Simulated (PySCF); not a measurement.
# UB2PLYP/def2-SVP run of C2H5Mg (SMILES C[CH2][Mg])

What is the vertical ionisation energy of C2H5Mg at UB2PLYP/def2-SVP? 

Program for the calculation: PySCF 2.14.0.

## 1. The system as given

C2H5Mg has 8 atoms, charge 0, and is taken as a doublet. As SMILES, `C[CH2][Mg]`. The shape is that of a PBE0-D4/def2-TZVP optimisation.

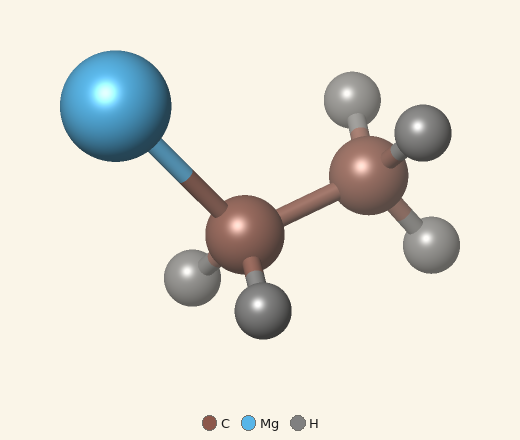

Viewed from a chosen angle; carbon brown, magnesium blue, hydrogen grey.

## 2. A single-point energy at UB2PLYP/def2-SVP

run.py

```python
from pyscf import gto, dft, mp

mol = gto.Mole()
mol.atom = '''
C   -0.504000   0.584100  -0.268400
C    0.312100  -0.638400   0.131900
Mg   2.136000  -0.216800   1.176100
H   -1.426400   0.315800  -0.799200
H    0.054600   1.252400  -0.931000
H   -0.804700   1.179700   0.599100
H    0.592000  -1.230700  -0.747400
H   -0.267500  -1.303400   0.783000
'''
mol.basis = 'def2-svp'
mol.max_memory = 1860
mol.verbose = 3
mol.spin = 1
mol.build()

ks = dft.UKS(mol)
ks.xc = '0.53*HF + 0.47*B88, 0.73*LYP'
ks.conv_tol = 1e-10
ks.grids.level = 5
ks.kernel()
if not ks.converged:
    ks = ks.newton().run(ks.mo_coeff, ks.mo_occ)

pt = mp.MP2(ks, frozen=3).run()
etot = ks.e_tot + 0.27 * pt.e_corr
print('PT2 part  %.8f' % (0.27 * pt.e_corr))
print('Final energy', etot)
```

Command:

```console
$ OMP_NUM_THREADS=1 python run.py
```

Output:

```text
WARN: HOMO -0.132193917806417 >= LUMO -0.132193917806418

converged SCF energy = -278.802149016524  <S^2> = 0.76086482  2S+1 = 2.0108355
E(UMP2) = -279.191972754602  E_corr = -0.389823738077987
E(SCS-UMP2) = -279.195500403047  E_corr = -0.393351386523885
PT2 part  -0.10525241
Final energy -278.9074014258046
```

Wall time 14 s (1 thread of Intel Xeon 6975P-C (Granite Rapids), shared host); peak memory 0.38 GiB.

## 3. The singlet cation, same level

input.py

```python
from pyscf import gto, dft, mp

molecule = gto.Mole()
molecule.atom = '''
C   -0.504000   0.584100  -0.268400
C    0.312100  -0.638400   0.131900
Mg   2.136000  -0.216800   1.176100
H   -1.426400   0.315800  -0.799200
H    0.054600   1.252400  -0.931000
H   -0.804700   1.179700   0.599100
H    0.592000  -1.230700  -0.747400
H   -0.267500  -1.303400   0.783000
'''
molecule.basis = 'def2-svp'
molecule.verbose = 3
molecule.max_memory = 1860
molecule.charge = 1
molecule.build()

mf = dft.RKS(molecule)
mf.xc = '0.53*HF + 0.47*B88, 0.73*LYP'
mf.grids.level = 5
mf.conv_tol = 1e-10
mf.kernel()
if not mf.converged:
    mf = mf.newton().run(mf.mo_coeff, mf.mo_occ)

pt = mp.MP2(mf, frozen=3).run()
e_final = mf.e_tot + 0.27 * pt.e_corr
print('PT2 part  %.8f' % (0.27 * pt.e_corr))
print('E = %.10f Eh' % e_final)
```

Command:

```console
$ OMP_NUM_THREADS=1 python input.py
```

Output:

```text
converged SCF energy = -278.564980635824
E(RMP2) = -278.960795023038  E_corr = -0.395814387214618
E(SCS-RMP2) = -278.965774993884  E_corr = -0.400794358060169
PT2 part  -0.10686988
E = -278.6718505204 Eh
```

Run time: 7.2 s. Hardware: 1 thread of Intel Xeon 6975P-C (Granite Rapids), shared host; peak memory 0.36 GiB.

## 4. Results

At UB2PLYP/def2-SVP, 3 core orbitals frozen:

| quantity | value |
| --- | --- |
| doublet C2H5Mg: total energy | -278.90740 Eh |
| doublet C2H5Mg: dipole moment (SCF part) | 0.64 D |
| doublet C2H5Mg: HOMO energy (SCF part's orbitals) (highest over α and β) | -5.33 eV |
| doublet C2H5Mg: LUMO energy (SCF part's orbitals) (lowest over α and β) | -1.07 eV |
| doublet C2H5Mg: ⟨S²⟩ | 0.761 |
| singlet cation: total energy | -278.67185 Eh |
| singlet cation: HOMO energy (SCF part's orbitals) | -13.05 eV |
| singlet cation: LUMO energy (SCF part's orbitals) | -7.52 eV |
| singlet cation: HOMO–LUMO gap (SCF part's orbitals) | 5.54 eV |
| vertical ionisation energy (to the singlet cation) | 6.410 eV |

In words: The vertical ionisation energy comes to 6.41 eV (148 kcal/mol). Only the singlet of the ionised species was computed; a triplet could lie lower. Mulliken charges (doublet C2H5Mg) run from -0.47 on C2 to +0.33 on Mg3; they depend strongly on the basis.
